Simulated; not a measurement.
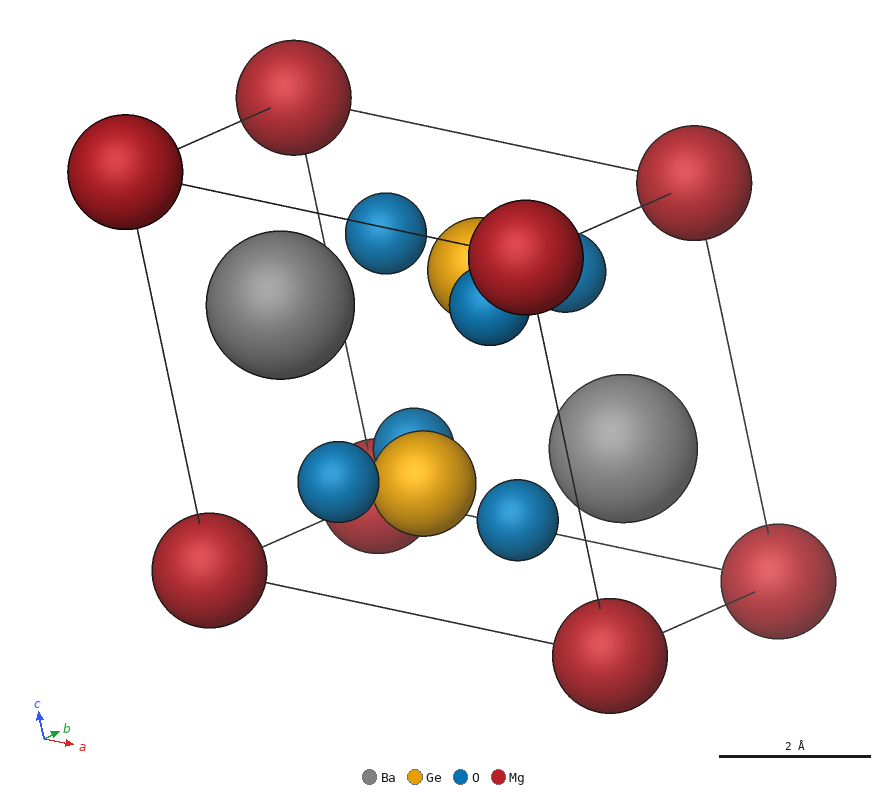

Drawn in the spheres-only manner and seen slightly off an axis. Atoms at the boundary of the simulation cell (the box) are drawn once for each face, edge or corner they touch.

```xyz
11
Lattice="2.7625 4.7848 0.0000 -2.7625 4.7848 0.0000 0.0000 -3.1899 5.6943" Properties=species:S:1:pos:R:3 pbc="T T T"
Ba    0.0000    0.0000    3.8290
Ba    0.0000    6.3798    1.8653
Ge    0.0000    3.1899    1.3080
Ge    0.0000    3.1899    4.3863
O    -1.2368    3.9039    1.3068
O     0.0000    1.7618    1.3068
O     1.2368    3.9039    1.3068
O     1.2368    2.4758    4.3875
O    -1.2368    2.4758    4.3875
O     0.0000    4.6180    4.3875
Mg    0.0000    0.0000    0.0000
```

The numbers come from DFT, PAW plane waves, r2SCAN, using plane waves up to 500 eV, a 6×6×6 sampling of the Brillouin zone, tetrahedron occupations, no spin polarisation.

What does a Bader analysis give?

Answer. Ba +1.38 e; Mg +1.77 e; Ge +2.22 e; O -1.50 e.

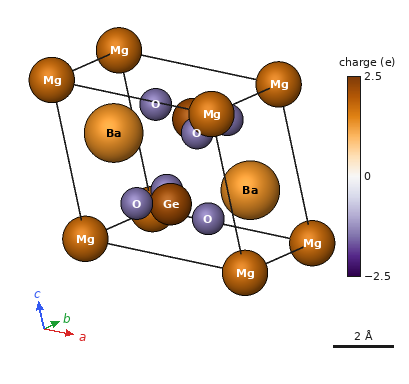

The atoms coloured by those charges.

The model is a generated cell, made by putting these elements into a known structure type (the compound may or may not exist in this form); its atoms and cell weren't optimised. It went into a calculation with the program.

Timing: the run behind this (11 atoms in its input) took 2.6 min (wall time) on one thread (processor not recorded). The program was a development build.
